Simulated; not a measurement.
**Run report: Ge2H5F3, molecular dynamics (part 1 of 4)**

- system: Ge2H5F3
- method: RKS PBE-D4/def2-SVP

It belongs to a series of runs on one base structure; here: dynamics from the highest image of the converged band. Figures and captions count atoms from 1; the log counts them from 0 in places.

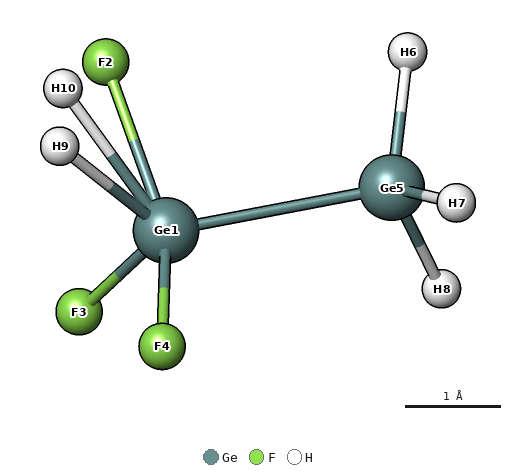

The structure as given in the input (ball-and-stick view, seen at a tilt; atoms are numbered from 1 in the order of the input). Sticks mark near contacts. Bond lengths as drawn: F–Ge 1.75 to 2.02 Å, Ge–Ge 2.44 Å and Ge–H 1.54 to 1.89 Å.

## Key numbers

| quantity | value |
| --- | --- |
| outcome | finished |
| mean temperature over the second half | 1047 K |
| trajectory | 200 steps, 100 fs |
| ensemble | nve |
| temperature in the input | 300.0 K |
| time step | 0.5 fs |
| potential energy (last step) | −121224.3955 eV |
| mean-field energy (last step) | −121224.2302 eV |
| largest force (length of the vector) (last step) | 1.502 eV/Å |
| hardware | 4 threads of Arm Neoverse V1, 24 GiB of memory available, shared host |
| wall time | 4.6 min (CPU time 18 min) |
| peak memory | 0.2 GiB |

## Notes

So short a trajectory is not equilibrated.

## Input file
```yaml
crystal:
  periodic: [false, false, false]
  atoms:
    - { symbol: Ge, position_ang: [0.324466, -0.558358, -0.065634] }
    - { symbol: F, position_ang: [0.620247, -1.580796, 1.656003] }
    - { symbol: F, position_ang: [1.983114, -0.832508, -0.534427] }
    - { symbol: F, position_ang: [0.05451, 0.983462, -0.89838] }
    - { symbol: Ge, position_ang: [-1.469811, -1.986958, -0.888708] }
    - { symbol: H, position_ang: [-1.765037, -3.070497, 0.168953] }
    - { symbol: H, position_ang: [-2.696925, -1.086446, -1.151844] }
    - { symbol: H, position_ang: [-0.957893, -2.60784, -2.209104] }
    - { symbol: H, position_ang: [0.235174, 0.521141, 1.420065] }
    - { symbol: H, position_ang: [0.416156, -0.336899, 1.812279] }
basis:
  gaussian: { orbitals: def2-SVP }
hamiltonian:
  xc: pbe
  dispersion: d4
md:
  timestep: 0.5
  n_steps: 200
  ensemble: nve
  temperature: 300.0
  initial_velocities: maxwell_boltzmann
  seed: 9841
```

Run as:
```bash
dft run input.yaml --threads 4 --pin off --max-ram 5120MiB --backend cpu --events-out ev --progress --plain --runs-dir out
```

## Log
```
Engine: dft, aarch64-unknown-linux-gnu
Functional definition: PBE
  parameter kappa = 0.804
  parameter beta = 0.06672455060314922
  exchange = pbe_x(kappa = kappa, mu = beta*pi^2/3)
  correlation = pbe_c(beta = beta)
1436 factors; their error is unknown
mean field evaluation 1: about -121218.1405 eV, gradient 6.2e1 eV
mean field evaluation 2: about -121186.3446 eV, gradient 1.5e2 eV
mean field evaluation 4: about -121223.5473 eV, gradient 8.8e0 eV
mean field evaluation 8: about -121223.6601 eV, gradient 1.7e-1 eV
mean field evaluation 16: about -121223.5637 eV, gradient 1.9e-4 eV
mean field -121223.56369881 eV, -4454.8837976485 hartree, gradient 3.4e-5 eV, S^2 0.000000; 0 other end points of the search recorded, 0 dependent functions left out
the calculation of the forces begins
reference -121223.56373553 eV, -4454.8837989982 hartree; 48, 48 occupied and 83, 83 virtual orbitals, 1436 factors
md step     0: t =     0.00 fs  T =   300.0 K  F+E_penalty+E_count = -121223.76015657 eV  E_kin = 0.310224 eV  conserved = -121223.44993257 eV  (28 SCF iters)
these checks for a lower state are left out or cut short: starts, cluster_reference, orbital_swaps, neighbouring_geometries, increment
1436 factors; their error is unknown
mean field -121223.56111835 eV, -4454.8837028185 hartree, gradient 4.7e-6 eV, S^2 0.000000; 0 other end points of the search recorded, 0 dependent functions left out
the calculation of the forces begins
reference -121223.56115509 eV, -4454.8837041688 hartree; 48, 48 occupied and 83, 83 virtual orbitals, 1436 factors
md step     1: t =     0.50 fs  T =   297.7 K  F+E_penalty+E_count = -121223.75771046 eV  E_kin = 0.307811 eV  conserved = -121223.44989898 eV  (32 SCF iters)
[... from here on the SCF iterations and repeated set-up lines of each step are left out, up to the last step ...]
md step     2: t =     1.00 fs  T =   290.8 K  F+E_penalty+E_count = -121223.75050164 eV  E_kin = 0.300668 eV  conserved = -121223.44983341 eV  (31 SCF iters)
md step     3: t =     1.50 fs  T =   280.2 K  F+E_penalty+E_count = -121223.73951450 eV  E_kin = 0.289766 eV  conserved = -121223.44974892 eV  (31 SCF iters)
md step     4: t =     2.00 fs  T =   267.3 K  F+E_penalty+E_count = -121223.72605451 eV  E_kin = 0.276396 eV  conserved = -121223.44965817 eV  (31 SCF iters)
md step     5: t =     2.50 fs  T =   253.3 K  F+E_penalty+E_count = -121223.71154494 eV  E_kin = 0.261972 eV  conserved = -121223.44957304 eV  (32 SCF iters)
md step     6: t =     3.00 fs  T =   239.7 K  F+E_penalty+E_count = -121223.69733532 eV  E_kin = 0.247831 eV  conserved = -121223.44950417 eV  (32 SCF iters)
md step     7: t =     3.50 fs  T =   227.3 K  F+E_penalty+E_count = -121223.68453465 eV  E_kin = 0.235075 eV  conserved = -121223.44945920 eV  (31 SCF iters)
md step     8: t =     4.00 fs  T =   217.0 K  F+E_penalty+E_count = -121223.67388515 eV  E_kin = 0.224444 eV  conserved = -121223.44944102 eV  (31 SCF iters)
md step     9: t =     4.50 fs  T =   209.1 K  F+E_penalty+E_count = -121223.66569841 eV  E_kin = 0.216248 eV  conserved = -121223.44945047 eV  (32 SCF iters)
md step    10: t =     5.00 fs  T =   203.4 K  F+E_penalty+E_count = -121223.65985447 eV  E_kin = 0.210372 eV  conserved = -121223.44948274 eV  (32 SCF iters)
md step    11: t =     5.50 fs  T =   199.5 K  F+E_penalty+E_count = -121223.65587418 eV  E_kin = 0.206345 eV  conserved = -121223.44952882 eV  (32 SCF iters)
md step    12: t =     6.00 fs  T =   196.8 K  F+E_penalty+E_count = -121223.65304887 eV  E_kin = 0.203468 eV  conserved = -121223.44958050 eV  (32 SCF iters)
md step    13: t =     6.50 fs  T =   194.3 K  F+E_penalty+E_count = -121223.65059024 eV  E_kin = 0.200963 eV  conserved = -121223.44962693 eV  (31 SCF iters)
md step    14: t =     7.00 fs  T =   191.6 K  F+E_penalty+E_count = -121223.64778919 eV  E_kin = 0.198129 eV  conserved = -121223.44966006 eV  (32 SCF iters)
md step    15: t =     7.50 fs  T =   188.1 K  F+E_penalty+E_count = -121223.64414437 eV  E_kin = 0.194470 eV  conserved = -121223.44967415 eV  (32 SCF iters)
md step    16: t =     8.00 fs  T =   183.5 K  F+E_penalty+E_count = -121223.63945060 eV  E_kin = 0.189783 eV  conserved = -121223.44966753 eV  (31 SCF iters)
md step    17: t =     8.50 fs  T =   178.1 K  F+E_penalty+E_count = -121223.63383290 eV  E_kin = 0.184192 eV  conserved = -121223.44964102 eV  (29 SCF iters)
md step    18: t =     9.00 fs  T =   172.3 K  F+E_penalty+E_count = -121223.62773079 eV  E_kin = 0.178132 eV  conserved = -121223.44959891 eV  (32 SCF iters)
md step    19: t =     9.50 fs  T =   166.6 K  F+E_penalty+E_count = -121223.62183357 eV  E_kin = 0.172286 eV  conserved = -121223.44954739 eV  (31 SCF iters)
md step    20: t =    10.00 fs  T =   162.0 K  F+E_penalty+E_count = -121223.61697871 eV  E_kin = 0.167485 eV  conserved = -121223.44949361 eV  (31 SCF iters)
md step    21: t =    10.50 fs  T =   159.2 K  F+E_penalty+E_count = -121223.61402921 eV  E_kin = 0.164582 eV  conserved = -121223.44944706 eV  (31 SCF iters)
md step    22: t =    11.00 fs  T =   158.9 K  F+E_penalty+E_count = -121223.61373771 eV  E_kin = 0.164323 eV  conserved = -121223.44941443 eV  (32 SCF iters)
md step    23: t =    11.50 fs  T =   161.7 K  F+E_penalty+E_count = -121223.61662955 eV  E_kin = 0.167228 eV  conserved = -121223.44940200 eV  (31 SCF iters)
md step    24: t =    12.00 fs  T =   167.8 K  F+E_penalty+E_count = -121223.62290955 eV  E_kin = 0.173497 eV  conserved = -121223.44941225 eV  (32 SCF iters)
md step    25: t =    12.50 fs  T =   176.9 K  F+E_penalty+E_count = -121223.63241720 eV  E_kin = 0.182972 eV  conserved = -121223.44944491 eV  (31 SCF iters)
md step    26: t =    13.00 fs  T =   188.7 K  F+E_penalty+E_count = -121223.64463167 eV  E_kin = 0.195135 eV  conserved = -121223.44949637 eV  (31 SCF iters)
md step    27: t =    13.50 fs  T =   202.3 K  F+E_penalty+E_count = -121223.65872939 eV  E_kin = 0.209169 eV  conserved = -121223.44956008 eV  (31 SCF iters)
md step    28: t =    14.00 fs  T =   216.7 K  F+E_penalty+E_count = -121223.67368638 eV  E_kin = 0.224058 eV  conserved = -121223.44962830 eV  (32 SCF iters)
md step    29: t =    14.50 fs  T =   230.8 K  F+E_penalty+E_count = -121223.68840779 eV  E_kin = 0.238716 eV  conserved = -121223.44969132 eV  (32 SCF iters)
md step    30: t =    15.00 fs  T =   243.8 K  F+E_penalty+E_count = -121223.70187475 eV  E_kin = 0.252134 eV  conserved = -121223.44974109 eV  (31 SCF iters)
md step    31: t =    15.50 fs  T =   254.8 K  F+E_penalty+E_count = -121223.71328158 eV  E_kin = 0.263511 eV  conserved = -121223.44977025 eV  (31 SCF iters)
md step    32: t =    16.00 fs  T =   263.4 K  F+E_penalty+E_count = -121223.72215313 eV  E_kin = 0.272379 eV  conserved = -121223.44977398 eV  (31 SCF iters)
md step    33: t =    16.50 fs  T =   269.5 K  F+E_penalty+E_count = -121223.72842183 eV  E_kin = 0.278672 eV  conserved = -121223.44975017 eV  (31 SCF iters)
md step    34: t =    17.00 fs  T =   273.4 K  F+E_penalty+E_count = -121223.73245389 eV  E_kin = 0.282752 eV  conserved = -121223.44970175 eV  (31 SCF iters)
md step    35: t =    17.50 fs  T =   276.0 K  F+E_penalty+E_count = -121223.73501029 eV  E_kin = 0.285376 eV  conserved = -121223.44963464 eV  (31 SCF iters)
md step    36: t =    18.00 fs  T =   278.1 K  F+E_penalty+E_count = -121223.73714835 eV  E_kin = 0.287590 eV  conserved = -121223.44955816 eV  (29 SCF iters)
md step    37: t =    18.50 fs  T =   281.0 K  F+E_penalty+E_count = -121223.74007101 eV  E_kin = 0.290587 eV  conserved = -121223.44948373 eV  (32 SCF iters)
md step    38: t =    19.00 fs  T =   285.8 K  F+E_penalty+E_count = -121223.74494663 eV  E_kin = 0.295524 eV  conserved = -121223.44942283 eV  (31 SCF iters)
md step    39: t =    19.50 fs  T =   293.3 K  F+E_penalty+E_count = -121223.75273036 eV  E_kin = 0.303345 eV  conserved = -121223.44938498 eV  (31 SCF iters)
md step    40: t =    20.00 fs  T =   304.3 K  F+E_penalty+E_count = -121223.76401880 eV  E_kin = 0.314643 eV  conserved = -121223.44937545 eV  (32 SCF iters)
md step    41: t =    20.50 fs  T =   318.7 K  F+E_penalty+E_count = -121223.77896621 eV  E_kin = 0.329572 eV  conserved = -121223.44939451 eV  (31 SCF iters)
md step    42: t =    21.00 fs  T =   336.4 K  F+E_penalty+E_count = -121223.79727660 eV  E_kin = 0.347839 eV  conserved = -121223.44943804 eV  (31 SCF iters)
md step    43: t =    21.50 fs  T =   356.6 K  F+E_penalty+E_count = -121223.81827147 eV  E_kin = 0.368774 eV  conserved = -121223.44949783 eV  (32 SCF iters)
md step    44: t =    22.00 fs  T =   378.6 K  F+E_penalty+E_count = -121223.84102266 eV  E_kin = 0.391460 eV  conserved = -121223.44956282 eV  (31 SCF iters)
md step    45: t =    22.50 fs  T =   401.2 K  F+E_penalty+E_count = -121223.86452879 eV  E_kin = 0.414907 eV  conserved = -121223.44962130 eV  (32 SCF iters)
md step    46: t =    23.00 fs  T =   423.8 K  F+E_penalty+E_count = -121223.88790341 eV  E_kin = 0.438241 eV  conserved = -121223.44966275 eV  (31 SCF iters, 3 dispersion substeps)
md step    47: t =    23.50 fs  T =   445.7 K  F+E_penalty+E_count = -121223.91053601 eV  E_kin = 0.460855 eV  conserved = -121223.44968077 eV  (31 SCF iters, 3 dispersion substeps)
md step    48: t =    24.00 fs  T =   466.6 K  F+E_penalty+E_count = -121223.93218175 eV  E_kin = 0.482504 eV  conserved = -121223.44967733 eV  (30 SCF iters, 3 dispersion substeps)
md step    49: t =    24.50 fs  T =   486.7 K  F+E_penalty+E_count = -121223.95293453 eV  E_kin = 0.503272 eV  conserved = -121223.44966276 eV  (30 SCF iters, 3 dispersion substeps)
md step    50: t =    25.00 fs  T =   506.2 K  F+E_penalty+E_count = -121223.97307425 eV  E_kin = 0.523424 eV  conserved = -121223.44965014 eV  (29 SCF iters, 3 dispersion substeps)
md step    51: t =    25.50 fs  T =   525.3 K  F+E_penalty+E_count = -121223.99284239 eV  E_kin = 0.543188 eV  conserved = -121223.44965419 eV  (30 SCF iters, 3 dispersion substeps)
md step    52: t =    26.00 fs  T =   544.0 K  F+E_penalty+E_count = -121224.01222659 eV  E_kin = 0.562545 eV  conserved = -121223.44968118 eV  (30 SCF iters, 3 dispersion substeps)
md step    53: t =    26.50 fs  T =   562.0 K  F+E_penalty+E_count = -121224.03087370 eV  E_kin = 0.581148 eV  conserved = -121223.44972531 eV  (30 SCF iters, 3 dispersion substeps)
md step    54: t =    27.00 fs  T =   578.7 K  F+E_penalty+E_count = -121224.04818414 eV  E_kin = 0.598413 eV  conserved = -121223.44977111 eV  (30 SCF iters, 3 dispersion substeps)
md step    55: t =    27.50 fs  T =   593.5 K  F+E_penalty+E_count = -121224.06355140 eV  E_kin = 0.613753 eV  conserved = -121223.44979813 eV  (28 SCF iters, 3 dispersion substeps)
md step    56: t =    28.00 fs  T =   606.2 K  F+E_penalty+E_count = -121224.07665421 eV  E_kin = 0.626860 eV  conserved = -121223.44979462 eV  (30 SCF iters, 3 dispersion substeps)
md step    57: t =    28.50 fs  T =   616.9 K  F+E_penalty+E_count = -121224.08766186 eV  E_kin = 0.637906 eV  conserved = -121223.44975549 eV  (30 SCF iters, 3 dispersion substeps)
md step    58: t =    29.00 fs  T =   626.3 K  F+E_penalty+E_count = -121224.09729794 eV  E_kin = 0.647611 eV  conserved = -121223.44968715 eV  (30 SCF iters, 3 dispersion substeps)
md step    59: t =    29.50 fs  T =   635.5 K  F+E_penalty+E_count = -121224.10672801 eV  E_kin = 0.657123 eV  conserved = -121223.44960505 eV  (30 SCF iters, 3 dispersion substeps)
md step    60: t =    30.00 fs  T =   645.8 K  F+E_penalty+E_count = -121224.11730350 eV  E_kin = 0.667773 eV  conserved = -121223.44953077 eV  (30 SCF iters, 3 dispersion substeps)
md step    61: t =    30.50 fs  T =   658.3 K  F+E_penalty+E_count = -121224.13022354 eV  E_kin = 0.680738 eV  conserved = -121223.44948566 eV  (30 SCF iters, 3 dispersion substeps)
md step    62: t =    31.00 fs  T =   673.8 K  F+E_penalty+E_count = -121224.14620911 eV  E_kin = 0.696726 eV  conserved = -121223.44948292 eV  (30 SCF iters, 3 dispersion substeps)
md step    63: t =    31.50 fs  T =   692.2 K  F+E_penalty+E_count = -121224.16530194 eV  E_kin = 0.715778 eV  conserved = -121223.44952413 eV  (31 SCF iters, 3 dispersion substeps)
md step    64: t =    32.00 fs  T =   713.0 K  F+E_penalty+E_count = -121224.18686526 eV  E_kin = 0.737271 eV  conserved = -121223.44959428 eV  (29 SCF iters, 3 dispersion substeps)
md step    65: t =    32.50 fs  T =   735.1 K  F+E_penalty+E_count = -121224.20981458 eV  E_kin = 0.760145 eV  conserved = -121223.44966916 eV  (29 SCF iters, 3 dispersion substeps)
md step    66: t =    33.00 fs  T =   757.4 K  F+E_penalty+E_count = -121224.23298334 eV  E_kin = 0.783258 eV  conserved = -121223.44972561 eV  (29 SCF iters, 3 dispersion substeps)
md step    67: t =    33.50 fs  T =   779.2 K  F+E_penalty+E_count = -121224.25546167 eV  E_kin = 0.805707 eV  conserved = -121223.44975507 eV  (29 SCF iters, 3 dispersion substeps)
md step    68: t =    34.00 fs  T =   799.7 K  F+E_penalty+E_count = -121224.27673718 eV  E_kin = 0.826973 eV  conserved = -121223.44976408 eV  (29 SCF iters, 3 dispersion substeps)
md step    69: t =    34.50 fs  T =   818.9 K  F+E_penalty+E_count = -121224.29659782 eV  E_kin = 0.846830 eV  conserved = -121223.44976782 eV  (30 SCF iters, 3 dispersion substeps)
md step    70: t =    35.00 fs  T =   836.6 K  F+E_penalty+E_count = -121224.31489974 eV  E_kin = 0.865120 eV  conserved = -121223.44977951 eV  (29 SCF iters, 3 dispersion substeps)
md step    71: t =    35.50 fs  T =   852.5 K  F+E_penalty+E_count = -121224.33138329 eV  E_kin = 0.881584 eV  conserved = -121223.44979930 eV  (29 SCF iters, 3 dispersion substeps)
md step    72: t =    36.00 fs  T =   866.3 K  F+E_penalty+E_count = -121224.34567556 eV  E_kin = 0.895858 eV  conserved = -121223.44981759 eV  (29 SCF iters, 3 dispersion substeps)
md step    73: t =    36.50 fs  T =   877.7 K  F+E_penalty+E_count = -121224.35745059 eV  E_kin = 0.907631 eV  conserved = -121223.44981912 eV  (29 SCF iters, 3 dispersion substeps)
md step    74: t =    37.00 fs  T =   886.6 K  F+E_penalty+E_count = -121224.36663430 eV  E_kin = 0.916835 eV  conserved = -121223.44979891 eV  (28 SCF iters, 3 dispersion substeps)
md step    75: t =    37.50 fs  T =   893.3 K  F+E_penalty+E_count = -121224.37349893 eV  E_kin = 0.923740 eV  conserved = -121223.44975879 eV  (29 SCF iters, 3 dispersion substeps)
md step    76: t =    38.00 fs  T =   898.3 K  F+E_penalty+E_count = -121224.37862636 eV  E_kin = 0.928917 eV  conserved = -121223.44970893 eV  (29 SCF iters, 3 dispersion substeps)
md step    77: t =    38.50 fs  T =   902.3 K  F+E_penalty+E_count = -121224.38276070 eV  E_kin = 0.933101 eV  conserved = -121223.44965972 eV  (30 SCF iters, 3 dispersion substeps)
md step    78: t =    39.00 fs  T =   906.1 K  F+E_penalty+E_count = -121224.38663759 eV  E_kin = 0.937017 eV  conserved = -121223.44962049 eV  (30 SCF iters, 3 dispersion substeps)
md step    79: t =    39.50 fs  T =   910.2 K  F+E_penalty+E_count = -121224.39084318 eV  E_kin = 0.941247 eV  conserved = -121223.44959613 eV  (30 SCF iters, 3 dispersion substeps)
md step    80: t =    40.00 fs  T =   915.0 K  F+E_penalty+E_count = -121224.39574360 eV  E_kin = 0.946158 eV  conserved = -121223.44958587 eV  (30 SCF iters, 3 dispersion substeps)
md step    81: t =    40.50 fs  T =   920.5 K  F+E_penalty+E_count = -121224.40149916 eV  E_kin = 0.951916 eV  conserved = -121223.44958365 eV  (30 SCF iters, 3 dispersion substeps)
md step    82: t =    41.00 fs  T =   927.0 K  F+E_penalty+E_count = -121224.40815878 eV  E_kin = 0.958579 eV  conserved = -121223.44958017 eV  (30 SCF iters, 3 dispersion substeps)
md step    83: t =    41.50 fs  T =   934.4 K  F+E_penalty+E_count = -121224.41580199 eV  E_kin = 0.966235 eV  conserved = -121223.44956705 eV  (30 SCF iters, 3 dispersion substeps)
md step    84: t =    42.00 fs  T =   943.0 K  F+E_penalty+E_count = -121224.42466163 eV  E_kin = 0.975118 eV  conserved = -121223.44954393 eV  (31 SCF iters, 3 dispersion substeps)
md step    85: t =    42.50 fs  T =   953.1 K  F+E_penalty+E_count = -121224.43512874 eV  E_kin = 0.985608 eV  conserved = -121223.44952118 eV  (30 SCF iters, 3 dispersion substeps)
md step    86: t =    43.00 fs  T =   965.2 K  F+E_penalty+E_count = -121224.44757629 eV  E_kin = 0.998055 eV  conserved = -121223.44952137 eV  (30 SCF iters, 3 dispersion substeps)
md step    87: t =    43.50 fs  T =   979.1 K  F+E_penalty+E_count = -121224.46201629 eV  E_kin = 1.012448 eV  conserved = -121223.44956846 eV  (29 SCF iters, 3 dispersion substeps)
md step    88: t =    44.00 fs  T =   994.2 K  F+E_penalty+E_count = -121224.47774848 eV  E_kin = 1.028078 eV  conserved = -121223.44967058 eV  (29 SCF iters, 3 dispersion substeps)
md step    89: t =    44.50 fs  T =  1009.0 K  F+E_penalty+E_count = -121224.49323390 eV  E_kin = 1.043423 eV  conserved = -121223.44981127 eV  (29 SCF iters, 3 dispersion substeps)
md step    90: t =    45.00 fs  T =  1021.6 K  F+E_penalty+E_count = -121224.50634559 eV  E_kin = 1.056390 eV  conserved = -121223.44995532 eV  (29 SCF iters, 3 dispersion substeps)
md step    91: t =    45.50 fs  T =  1029.8 K  F+E_penalty+E_count = -121224.51494056 eV  E_kin = 1.064883 eV  conserved = -121223.45005775 eV  (29 SCF iters, 3 dispersion substeps)
md step    92: t =    46.00 fs  T =  1032.3 K  F+E_penalty+E_count = -121224.51754499 eV  E_kin = 1.067460 eV  conserved = -121223.45008449 eV  (30 SCF iters, 3 dispersion substeps)
md step    93: t =    46.50 fs  T =  1028.8 K  F+E_penalty+E_count = -121224.51387285 eV  E_kin = 1.063850 eV  conserved = -121223.45002312 eV  (28 SCF iters, 3 dispersion substeps)
md step    94: t =    47.00 fs  T =  1020.3 K  F+E_penalty+E_count = -121224.50500489 eV  E_kin = 1.055119 eV  conserved = -121223.44988617 eV  (29 SCF iters, 3 dispersion substeps)
md step    95: t =    47.50 fs  T =  1009.1 K  F+E_penalty+E_count = -121224.49318357 eV  E_kin = 1.043477 eV  conserved = -121223.44970663 eV  (29 SCF iters, 3 dispersion substeps)
md step    96: t =    48.00 fs  T =   997.8 K  F+E_penalty+E_count = -121224.48129137 eV  E_kin = 1.031763 eV  conserved = -121223.44952818 eV  (29 SCF iters, 3 dispersion substeps)
md step    97: t =    48.50 fs  T =   989.1 K  F+E_penalty+E_count = -121224.47215953 eV  E_kin = 1.022765 eV  conserved = -121223.44939453 eV  (29 SCF iters, 3 dispersion substeps)
md step    98: t =    49.00 fs  T =   985.0 K  F+E_penalty+E_count = -121224.46789726 eV  E_kin = 1.018562 eV  conserved = -121223.44933477 eV  (29 SCF iters, 3 dispersion substeps)
md step    99: t =    49.50 fs  T =   986.5 K  F+E_penalty+E_count = -121224.46945280 eV  E_kin = 1.020100 eV  conserved = -121223.44935317 eV  (27 SCF iters, 3 dispersion substeps)
```
